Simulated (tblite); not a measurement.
Run report: C$_{6}$H$_{18}$AlN, geometry relaxation (part 1 of 2)

C$_{6}$H$_{18}$AlN, SMILES C[N+](C)(C)[Al-]([CH3])([CH3])[CH3], computed with GFN2-xTB geometry optimisation, gas phase (tblite 0.8.0).

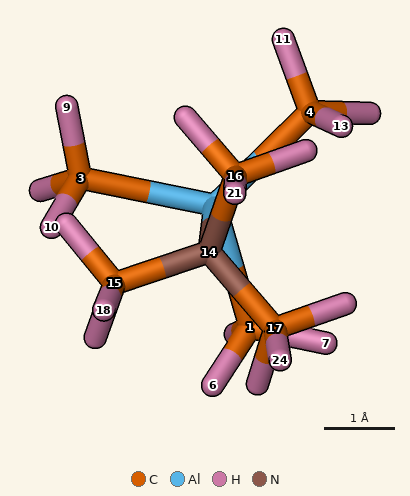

Fig. 1: The starting structure (stick view, seen at a tilt; atoms are numbered from 1 in the order of the input). Sticks mark near contacts. Bond lengths as drawn: Al–C 1.94 to 1.99 Å, Al–N 2.03 Å, C–H 1.08 to 1.15 Å and C–N 1.44 to 1.45 Å.

Key numbers:

- outcome: converged
- total energy: −707.2292 eV
- hardware: 1 CPU thread, shared host
- wall time: 3.3 s
- peak memory: 0.42 GiB

Input file:
```
{"job": {"kind": "relax", "xc": "GFN2-xTB", "basis": "xTB"}, "charge": 0, "multiplicity": 1}
C     -1.359900     1.361100     0.209300
Al    -0.006700    -0.013500     0.052300
C      1.904900     0.497600     0.249200
C     -0.512900    -1.878800    -0.238500
H     -1.402300     1.971900    -0.696900
H     -1.185300     2.071800     1.029200
H     -2.391000     0.968400     0.344900
H      2.162600     1.293800    -0.485500
H      2.603200    -0.336500     0.113600
H      2.072500     0.948700     1.243100
H      0.299300    -2.515500    -0.631600
H     -1.387800    -1.994200    -0.891000
H     -0.824600    -2.354200     0.756000
N      0.093000    -0.233800     2.069900
C      1.103200     0.687300     2.535600
C      0.408600    -1.610100     2.345100
C     -1.219000     0.126800     2.575600
H      1.245100     0.638000     3.638100
H      2.073700     0.419700     2.080300
H      0.872500     1.706400     2.255700
H      0.485600    -1.842800     3.414800
H     -0.356100    -2.264100     1.887100
H      1.389800    -1.846900     1.875900
H     -1.316200     0.028900     3.677100
H     -1.982100    -0.530500     2.135900
H     -1.486800     1.152500     2.297600
```

The first line tells a small driver script what to run in tblite; the rest is the geometry in Å.

Command:
```bash
OMP_NUM_THREADS=1 python <driver script> task.json out
```

Output:
```
step      E/eV     max force
  0    -702.66408    6.214
  1    -703.85864    3.201
  2    -704.86473    2.167
  3    -705.47834    1.807
  4    -705.93474    1.604
  5    -706.24625    1.393
  6    -706.51159    1.184
  7    -706.68245    1.028
  8    -706.78506    0.780
  9    -706.84501    0.507
 10    -706.87575    0.509
 11    -706.90260    0.325
 12    -706.93105    0.434
 13    -706.96240    0.425
 14    -706.99535    0.442
 15    -707.02254    0.341
 16    -707.04234    0.300
 17    -707.05927    0.313
 18    -707.07811    0.361
 19    -707.09663    0.305
 20    -707.11003    0.290
 21    -707.11852    0.276
 22    -707.12409    0.166
 23    -707.12826    0.157
 24    -707.13282    0.173
 25    -707.13803    0.242
 26    -707.14380    0.237
 27    -707.14952    0.158
 28    -707.15456    0.137
 29    -707.15861    0.133
 30    -707.16141    0.131
 31    -707.16306    0.077
 32    -707.16407    0.052
 33    -707.16486    0.058
 34    -707.16564    0.056
 35    -707.16656    0.086
 36    -707.16767    0.090
 37    -707.16897    0.087
 38    -707.17043    0.099
 39    -707.17203    0.094
 40    -707.17384    0.092
 41    -707.17584    0.088
 42    -707.17834    0.090
 43    -707.18083    0.085
 44    -707.18290    0.098
 45    -707.18439    0.077
 46    -707.18575    0.075
 47    -707.18738    0.077
 48    -707.18949    0.122
 49    -707.19205    0.114
 50    -707.19486    0.089
 51    -707.19762    0.087
 52    -707.19993    0.117
 53    -707.20165    0.108
 54    -707.20253    0.071
 55    -707.20367    0.055
 56    -707.20444    0.055
 57    -707.20555    0.076
 58    -707.20636    0.062
 59    -707.20781    0.068
 60    -707.20944    0.085
 61    -707.21150    0.116
 62    -707.21322    0.101
 63    -707.21442    0.056
 64    -707.21531    0.051
 65    -707.21625    0.066
 66    -707.21734    0.079
 67    -707.21830    0.080
 68    -707.21908    0.076
 69    -707.21987    0.059
 70    -707.22099    0.067
 71    -707.22184    0.071
 72    -707.22326    0.091
 73    -707.22418    0.062
 74    -707.22479    0.054
 75    -707.22522    0.042
 76    -707.22559    0.038
 77    -707.22584    0.029
 78    -707.22597    0.025
 79    -707.22608    0.025
 80    -707.22620    0.023
 81    -707.22635    0.030
 82    -707.22653    0.033
 83    -707.22674    0.036
 84    -707.22701    0.044
 85    -707.22732    0.045
 86    -707.22757    0.031
 87    -707.22773    0.026
 88    -707.22783    0.022
 89    -707.22794    0.024
 90    -707.22805    0.024
 91    -707.22815    0.018
 92    -707.22824    0.018
 93    -707.22833    0.026
 94    -707.22848    0.030
 95    -707.22867    0.035
 96    -707.22884    0.026
 97    -707.22895    0.019
 98    -707.22901    0.016
 99    -707.22907    0.015
100    -707.22912    0.012
101    -707.22916    0.010
```

Trajectory as extended XYZ (Å, eV, eV/Å), 19 of the 102 frames kept, from step=0 to step=101:
```
26
Properties=species:S:1:pos:R:3:forces:R:3 step=0 energy=-702.66408
C    -1.3599    1.3611    0.2093   -0.9960   0.9560  -0.8020
Al   -0.0067   -0.0135    0.0523    0.9980  -0.2000   0.2970
C     1.9049    0.4976    0.2492    0.6650   1.2330  -2.5040
C    -0.5129   -1.8788   -0.2385   -0.8230  -1.0880   0.0310
H    -1.4023    1.9719   -0.6969   -0.1400   0.1580  -0.1780
H    -1.1853    2.0718    1.0292    0.0060   0.2990  -0.6660
H    -2.3910    0.9684    0.3449    0.3840   0.2620  -0.1880
H     2.1626    1.2938   -0.4855    0.3060  -0.5720  -0.1800
H     2.6032   -0.3365    0.1136    0.1760   0.1940  -0.2220
H     2.0725    0.9487    1.2431    1.2160   1.1470  -5.9850
H     0.2993   -2.5155   -0.6316   -0.3820   0.1050   0.0090
H    -1.3878   -1.9942   -0.8910    0.1950  -0.1600  -0.2320
H    -0.8246   -2.3542    0.7560   -0.4320   0.2320  -2.8580
N     0.0930   -0.2338    2.0699   -0.5290   0.3660   0.3120
C     1.1032    0.6873    2.5356   -0.3190  -0.9880   4.2540
C     0.4086   -1.6101    2.3451    1.0620  -0.4250   0.9300
C    -1.2190    0.1268    2.5756   -0.6690  -0.3850   1.1010
H     1.2451    0.6380    3.6381   -0.6430   0.0990   0.1500
H     2.0737    0.4197    2.0803   -1.0070  -1.4360   4.0340
H     0.8725    1.7064    2.2557   -0.2910   0.0950   0.1480
H     0.4856   -1.8428    3.4148    0.0410   0.2200   0.1250
H    -0.3561   -2.2641    1.8871    0.9750   0.5200   1.6580
H     1.3898   -1.8469    1.8759   -0.6640   0.0750   0.2170
H    -1.3162    0.0289    3.6771    0.2910  -0.0740  -0.2600
H    -1.9821   -0.5305    2.1359    0.3000   0.1120   0.0530
H    -1.4868    1.1525    2.2976    0.2800  -0.7440   0.7560
26
Properties=species:S:1:pos:R:3:forces:R:3 step=6 energy=-706.51159
C    -1.3755    1.4402    0.0783   -0.1440   0.2070  -0.0160
Al    0.0226   -0.0098    0.0899    0.3060   0.1310  -0.3580
C     1.9794    0.5530   -0.1368    0.3310   0.5680   0.3430
C    -0.5769   -1.8943   -0.3732   -0.2940  -0.4630   0.2460
H    -1.4656    2.0542   -0.8273    0.0430  -0.2800  -0.0010
H    -1.1976    2.1781    0.8741    0.0070   0.0810  -0.1340
H    -2.3807    1.0319    0.2811    0.1550   0.1450  -0.2000
H     2.3083    1.2680   -0.9232   -0.3380  -1.0730  -0.3700
H     2.6812   -0.3044   -0.0491   -0.2020   0.3920  -0.5250
H     2.2808    1.1975    0.6986   -0.1860  -0.1390   0.4360
H     0.2565   -2.5406   -0.6999   -0.2000   0.2570  -0.1810
H    -1.4002   -2.0167   -1.0915    0.4130   0.3220  -0.3280
H    -0.9989   -2.4523    0.4794    0.0490   0.1260  -0.0190
N     0.0786   -0.2387    2.2386    0.0520  -0.1260   0.0310
C     1.0331    0.6486    2.8677    0.2470  -0.1810   0.2160
C     0.4794   -1.5975    2.5109   -0.1180  -0.4520   0.0910
C    -1.2592    0.0440    2.7103    0.0270   0.1170   0.1710
H     1.0185    0.6678    3.9811   -0.5420   0.1050  -0.5040
H     2.0064    0.2337    2.6252    0.2640   0.4380  -0.1770
H     0.8681    1.6229    2.4143    0.3160   0.1620   0.3960
H     0.5815   -1.7912    3.5862    0.4000   0.0940  -0.0660
H    -0.2852   -2.2695    2.1571   -0.2390  -0.2120   0.0020
H     1.3771   -1.8255    1.9221   -0.0490   0.0770   0.4610
H    -1.3040   -0.0539    3.8030   -0.3040  -0.3340  -0.1100
H    -1.9796   -0.5734    2.1614    0.1610   0.0110   0.4280
H    -1.4648    1.0797    2.4647   -0.1550   0.0300   0.1670
26
Properties=species:S:1:pos:R:3:forces:R:3 step=11 energy=-706.90260
C    -1.3671    1.4665    0.0462    0.0870  -0.0570  -0.0490
Al    0.0535    0.0060    0.0423   -0.2190  -0.0280   0.2050
C     1.9972    0.6009   -0.1706   -0.1330  -0.2760   0.0660
C    -0.6046   -1.9006   -0.3902    0.1460   0.2020  -0.0570
H    -1.4661    2.0333   -0.8833    0.1260  -0.0760  -0.0950
H    -1.1971    2.2283    0.8184    0.0190   0.0170  -0.0990
H    -2.3695    1.0629    0.2358    0.0470  -0.0100  -0.0130
H     2.2771    1.1220   -1.0883   -0.2770   0.1620  -0.0520
H     2.6828   -0.2519   -0.1628    0.0360  -0.2000   0.1450
H     2.3103    1.2425    0.6624    0.0270   0.0430  -0.2360
H     0.2280   -2.5174   -0.7476    0.0980  -0.0020   0.0180
H    -1.3447   -1.9577   -1.1957    0.0110   0.2280  -0.0190
H    -1.0489   -2.4711    0.4352   -0.0420   0.1070  -0.1410
N     0.0849   -0.2577    2.2781    0.0210   0.0520  -0.1030
C     1.0374    0.6285    2.9234    0.0010   0.1330  -0.0790
C     0.4697   -1.6293    2.5646    0.0630   0.0810   0.0090
C    -1.2512    0.0349    2.7615   -0.0360  -0.0740   0.0060
H     0.8850    0.6788    4.0047    0.0110  -0.1270   0.1230
H     2.0442    0.2781    2.7137    0.0400   0.0580   0.0550
H     0.9242    1.6302    2.5223   -0.0330   0.1350  -0.0710
H     0.6655   -1.7800    3.6289   -0.0600  -0.0480   0.1210
H    -0.3046   -2.3115    2.2296    0.0470   0.0000   0.1360
H     1.3796   -1.8294    2.0046    0.0580  -0.1590  -0.0410
H    -1.3534   -0.1339    3.8361    0.0590  -0.0680   0.1390
H    -1.9622   -0.5909    2.2341   -0.0940  -0.0920  -0.0790
H    -1.4866    1.0703    2.5396   -0.0020  -0.0030   0.1120
26
Properties=species:S:1:pos:R:3:forces:R:3 step=17 energy=-707.05927
C    -1.3387    1.4787   -0.0058    0.0450  -0.0610   0.0580
Al    0.0352    0.0109    0.1013    0.2570  -0.0600   0.0070
C     1.9723    0.5495   -0.2311   -0.2020  -0.0860   0.0690
C    -0.5829   -1.8452   -0.4453    0.0500   0.1670   0.0260
H    -1.3973    1.9710   -0.9803    0.0800  -0.0710  -0.0370
H    -1.1841    2.2864    0.7158    0.0010   0.0950   0.0110
H    -2.3424    1.0878    0.1865   -0.0950   0.0210  -0.0160
H     2.0910    1.0207   -1.2147   -0.0790  -0.1830  -0.0040
H     2.6865   -0.2847   -0.1987   -0.0750   0.0810  -0.0590
H     2.3511    1.2995    0.4676    0.0270   0.0300   0.0950
H     0.2450   -2.4819   -0.7785   -0.0160   0.0510  -0.0130
H    -1.2743   -1.7852   -1.2938    0.0770   0.0570  -0.0230
H    -1.1166   -2.4275    0.3101   -0.0680  -0.0350   0.0280
N     0.0984   -0.2620    2.3205   -0.0230  -0.0500  -0.0030
C     1.0223    0.6554    2.9895   -0.0900  -0.0910  -0.0820
C     0.5012   -1.6339    2.6324   -0.0520   0.0570   0.0150
C    -1.2549   -0.0151    2.8181    0.0930  -0.0230  -0.0160
H     0.7937    0.6469    4.0570    0.1490   0.2030   0.1860
H     2.0528    0.3338    2.8502   -0.0650  -0.0660  -0.1000
H     0.9402    1.6708    2.5937   -0.2080  -0.1910   0.0190
H     0.7062   -1.7649    3.7007    0.0280   0.0770   0.0300
H    -0.2889   -2.3298    2.3633   -0.0150   0.0600  -0.0900
H     1.3926   -1.8949    2.0616   -0.0370   0.1000   0.0000
H    -1.3485   -0.2376    3.8895    0.0790  -0.0560  -0.0420
H    -1.9691   -0.6297    2.2676    0.1200   0.0600  -0.0230
H    -1.5073    1.0330    2.6657    0.0180  -0.0860  -0.0340
26
Properties=species:S:1:pos:R:3:forces:R:3 step=22 energy=-707.12409
C    -1.3185    1.4657   -0.0008   -0.0400   0.0490   0.0380
Al    0.0502    0.0042    0.1615   -0.1260   0.0550   0.0930
C     1.9374    0.5169   -0.2016    0.0710   0.0650   0.0030
C    -0.5615   -1.7985   -0.4478   -0.0700  -0.0980   0.0200
H    -1.3251    1.8997   -1.0078    0.0580  -0.0770   0.0320
H    -1.1791    2.3183    0.6742   -0.0300   0.0250  -0.0140
H    -2.3414    1.1048    0.1649    0.0190   0.0520  -0.0070
H     1.9504    0.9293   -1.2184    0.0690  -0.0340   0.0360
H     2.6625   -0.3017   -0.2022    0.0420  -0.0040  -0.0140
H     2.3489    1.3012    0.4406    0.0640   0.0250  -0.0580
H     0.2567   -2.4446   -0.7840   -0.0180   0.0060   0.0170
H    -1.2159   -1.6759   -1.3180    0.0260   0.0050  -0.0110
H    -1.1418   -2.3897    0.2687   -0.0390  -0.0560  -0.0630
N     0.1046   -0.2701    2.3305   -0.0160   0.0180   0.1160
C     1.0101    0.6548    2.9963    0.0510   0.0460   0.0450
C     0.5051   -1.6327    2.6502    0.0080  -0.0290  -0.0030
C    -1.2412   -0.0398    2.8279   -0.0700   0.0110   0.0350
H     0.8306    0.6801    4.0820    0.0400  -0.0390  -0.1230
H     2.0393    0.3519    2.8191    0.0030   0.0240  -0.0560
H     0.8689    1.6547    2.5938   -0.0410   0.0460  -0.0420
H     0.7116   -1.7372    3.7229   -0.0020  -0.0660  -0.0640
H    -0.2914   -2.3172    2.3720    0.0210  -0.0340   0.0100
H     1.3915   -1.8963    2.0747    0.0280   0.0590   0.0300
H    -1.3123   -0.2934    3.8923   -0.0760  -0.0250  -0.0080
H    -1.9475   -0.6373    2.2561   -0.0010  -0.0680  -0.0080
H    -1.5086    1.0045    2.6959    0.0300   0.0440  -0.0040
26
Properties=species:S:1:pos:R:3:forces:R:3 step=28 energy=-707.15456
C    -1.3150    1.4784    0.0203    0.0540  -0.0630   0.0360
Al    0.0390    0.0078    0.2390   -0.0100  -0.0590  -0.0760
C     1.9329    0.5056   -0.1862    0.0000  -0.0450   0.0230
C    -0.5741   -1.7850   -0.4439    0.0370   0.0510   0.0440
H    -1.2418    1.8155   -1.0215   -0.0110   0.0310   0.0750
H    -1.1947    2.3766    0.6364   -0.0330   0.0170  -0.0640
H    -2.3524    1.1467    0.1473    0.0230   0.0540  -0.0020
H     1.8891    0.8546   -1.2213   -0.0060   0.0610  -0.1230
H     2.6630   -0.3086   -0.2056    0.0140  -0.0550   0.0830
H     2.3926    1.3239    0.3727    0.0280   0.0390   0.0280
H     0.2574   -2.4181   -0.7759   -0.0320   0.0120   0.0560
H    -1.1652   -1.5957   -1.3477   -0.0160  -0.0210   0.0330
H    -1.2011   -2.4124    0.1991   -0.0210  -0.0130  -0.0780
N     0.0981   -0.2765    2.3689    0.0100  -0.0180  -0.1200
C     1.0060    0.6722    2.9936   -0.0250  -0.0350  -0.0110
C     0.5138   -1.6368    2.6686    0.0350   0.0050   0.0190
C    -1.2530   -0.0590    2.8528    0.0220  -0.0410  -0.0060
H     0.8697    0.6878    4.0793    0.0070   0.0390   0.0670
H     2.0334    0.3894    2.7767   -0.0060   0.0560  -0.0820
H     0.8141    1.6644    2.5855    0.0320  -0.0300   0.0230
H     0.7231   -1.7629    3.7343    0.0150  -0.0200   0.0930
H    -0.2752   -2.3294    2.3859    0.0630  -0.0030  -0.0680
H     1.4097   -1.8690    2.0957    0.0060  -0.0130  -0.0300
H    -1.3474   -0.3435    3.9052   -0.0410   0.0460   0.0770
H    -1.9320   -0.6650    2.2551   -0.0670   0.0610  -0.0130
H    -1.5068    0.9911    2.7287   -0.0800  -0.0560   0.0180
26
Properties=species:S:1:pos:R:3:forces:R:3 step=34 energy=-707.16564
C    -1.3103    1.4768    0.0397   -0.0080   0.0390  -0.0310
Al    0.0366    0.0035    0.2474    0.0520   0.0000   0.0210
C     1.9376    0.5047   -0.1778   -0.0230  -0.0190   0.0020
C    -0.5810   -1.7853   -0.4305   -0.0070   0.0030  -0.0110
H    -1.2220    1.8017   -1.0034   -0.0020   0.0230  -0.0320
H    -1.2038    2.3920    0.6300    0.0400   0.0150   0.0320
H    -2.3541    1.1647    0.1508   -0.0070  -0.0260   0.0130
H     1.8954    0.8500   -1.2187    0.0450  -0.0170   0.0000
H     2.6627   -0.3175   -0.1791   -0.0270   0.0100   0.0150
H     2.4039    1.3252    0.3784   -0.0380  -0.0220  -0.0260
H     0.2559   -2.4136   -0.7547    0.0100  -0.0050   0.0150
H    -1.1602   -1.5907   -1.3405    0.0050   0.0050  -0.0220
H    -1.2198   -2.4288    0.1820   -0.0230   0.0100   0.0210
N     0.0930   -0.2814    2.3712   -0.0110   0.0000  -0.0510
C     1.0052    0.6736    2.9798   -0.0310   0.0040  -0.0280
C     0.5216   -1.6389    2.6671    0.0040   0.0060  -0.0130
C    -1.2606   -0.0655    2.8549    0.0100   0.0000   0.0000
H     0.8975    0.6944    4.0695    0.0210  -0.0150   0.0240
H     2.0290    0.4097    2.7239   -0.0220   0.0000  -0.0010
H     0.7983    1.6637    2.5772   -0.0260   0.0230   0.0050
H     0.7221   -1.7773    3.7349   -0.0010   0.0010   0.0120
H    -0.2531   -2.3354    2.3584    0.0120  -0.0200  -0.0100
H     1.4213   -1.8572    2.0941    0.0360   0.0120   0.0140
H    -1.3654   -0.3377    3.9108    0.0050  -0.0140   0.0060
H    -1.9448   -0.6606    2.2505   -0.0010  -0.0090   0.0380
H    -1.5217    0.9820    2.7273   -0.0130  -0.0040   0.0100
26
Properties=species:S:1:pos:R:3:forces:R:3 step=39 energy=-707.17203
C    -1.3009    1.4913    0.0371    0.0250  -0.0250   0.0150
Al    0.0347    0.0060    0.2511   -0.0490   0.0070  -0.0770
C     1.9306    0.4968   -0.1836    0.0370  -0.0040  -0.0130
C    -0.5890   -1.7823   -0.4261   -0.0010   0.0100   0.0110
H    -1.2161    1.8131   -1.0083   -0.0270   0.0260   0.0360
H    -1.1848    2.4033    0.6337   -0.0150  -0.0240  -0.0310
H    -2.3417    1.1673    0.1578    0.0270   0.0550  -0.0070
H     1.9238    0.8261   -1.2306   -0.0040  -0.0290   0.0240
H     2.6505   -0.3271   -0.1509    0.0220  -0.0460   0.0100
H     2.3883    1.3207    0.3720   -0.0130   0.0340  -0.0050
H     0.2554   -2.4124   -0.7301   -0.0320  -0.0050   0.0050
H    -1.1469   -1.5816   -1.3492    0.0250  -0.0270   0.0110
H    -1.2440   -2.4229    0.1752    0.0030   0.0390  -0.0210
N     0.0837   -0.2834    2.3645    0.0130  -0.0170   0.0730
C     0.9937    0.6785    2.9685    0.0040  -0.0020   0.0160
C     0.5322   -1.6374    2.6616    0.0020  -0.0040   0.0160
C    -1.2691   -0.0735    2.8613    0.0160  -0.0220   0.0090
H     0.9178    0.6877    4.0637   -0.0330  -0.0350  -0.0600
H     2.0143    0.4257    2.6889   -0.0160   0.0280  -0.0100
H     0.7687    1.6727    2.5837   -0.0210  -0.0210   0.0030
H     0.7209   -1.7773    3.7327   -0.0480   0.0180  -0.0140
H    -0.2200   -2.3514    2.3349   -0.0060   0.0300   0.0120
H     1.4497   -1.8469    2.1111   -0.0190   0.0910  -0.0120
H    -1.3615   -0.3453    3.9191    0.0160  -0.0040  -0.0170
H    -1.9642   -0.6680    2.2690    0.0470  -0.0500   0.0140
H    -1.5428    0.9722    2.7358    0.0490  -0.0230   0.0130
26
Properties=species:S:1:pos:R:3:forces:R:3 step=45 energy=-707.18439
C    -1.2728    1.5201    0.0318   -0.0330   0.0010   0.0220
Al    0.0262    0.0146    0.2441   -0.0140  -0.0090   0.0470
C     1.9275    0.4658   -0.1960   -0.0090  -0.0230   0.0280
C    -0.6064   -1.7632   -0.4250    0.0260   0.0000  -0.0170
H    -1.1946    1.8305   -1.0157   -0.0060   0.0320  -0.0260
H    -1.1488    2.4365    0.6149    0.0220   0.0300   0.0310
H    -2.3141    1.2101    0.1618   -0.0620   0.0160   0.0040
H     1.9486    0.7297   -1.2592    0.0010  -0.0260  -0.0150
H     2.6357   -0.3634   -0.0916    0.0580   0.0440   0.0240
H     2.3593    1.3282    0.3211    0.0560  -0.0220  -0.0140
H     0.2420   -2.4088   -0.6776   -0.0160  -0.0520   0.0080
H    -1.0921   -1.5457   -1.3827   -0.0370  -0.0460  -0.0350
H    -1.3141   -2.3857    0.1308   -0.0110   0.0250  -0.0040
N     0.0684   -0.2931    2.3705    0.0080   0.0180  -0.0570
C     0.9661    0.6897    2.9526   -0.0080   0.0010   0.0110
C     0.5559   -1.6300    2.6673   -0.0050   0.0180  -0.0050
C    -1.2770   -0.1120    2.8906    0.0140  -0.0100  -0.0040
H     0.9395    0.6607    4.0473   -0.0060   0.0210   0.0270
H     1.9796    0.4861    2.6159    0.0090   0.0290   0.0040
H     0.6804    1.6814    2.6059   -0.0020   0.0060   0.0050
H     0.7027   -1.7728    3.7441    0.0110  -0.0100   0.0010
H    -0.1535   -2.3698    2.3052    0.0020   0.0200  -0.0270
H     1.5024   -1.7763    2.1488   -0.0050  -0.0340   0.0040
H    -1.3465   -0.3885    3.9482    0.0260  -0.0010   0.0250
H    -1.9696   -0.7233    2.3139    0.0210  -0.0090  -0.0190
H    -1.5613    0.9312    2.7760   -0.0420  -0.0200  -0.0180
```

Hardware: one thread of Arm Neoverse V1. The machine was shared with other jobs.
